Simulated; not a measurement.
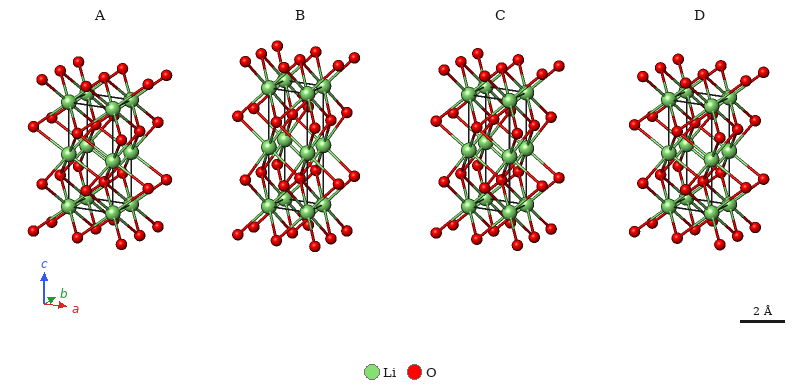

4 geometries from one relaxation of solid LiO (a generated structure, set up in P6_3/mmc) (coarse preliminary run), in shuffled order. A ball-and-stick model of the cell of the calculation, seen slightly off an axis.

All numbers below come from an electronic-structure code, DFT PBE, scalar-relativistic, plane waves, PAW. (plane-wave cutoff 420 eV; k-point mesh 6 × 6 × 4; occupations gaussian; smearing width 0.1 eV; no spin polarisation; cell and atoms relaxed; force threshold 0.04 eV/Å; at most 70 steps)

> Order the frames from highest to lowest energy.

A, D, C, B. They are steps 0, 1, 2, 8, at +0.380 eV per cell of the calculation, +0.280 eV per cell of the calculation, +0.129 eV per cell of the calculation relative to the last. Over 6 accepted moves (8 points after the start) the energy falls by 0.380 eV per cell of the calculation. All forces vanish by symmetry, so only the cell relaxes. The pressure goes from −5.12 to 0.07 GPa. At 2 points the geometry stayed and the basis and grid were re-selected for the new cell (energy shift of 25.7 meV per cell of the calculation at most each time). The atoms keep their places relative to the cell (all moves are under 0.005 Å). The volume changes by −12.9 %, with a = b 2.961 → 2.594 Å (−12.4 %), c 4.879 → 5.539 Å (+13.5 %). Among the contacts that change: Li–Li 2.439 → 2.769 Å, Li–O 2.100 → 2.040 Å. Among the angles between lasting bonds that change: Li–O–Li 71.0° → 85.5°, Li–O–Li 89.7° → 79.0°, O–Li–O 89.7° → 79.0°. The space group stays P6_3/mmc (No. 194). The run took 5.6 s on 1 thread of Intel(R) Xeon(R) 6975P-C (Granite Rapids), with other jobs on the host, peak memory 0.32 GiB.
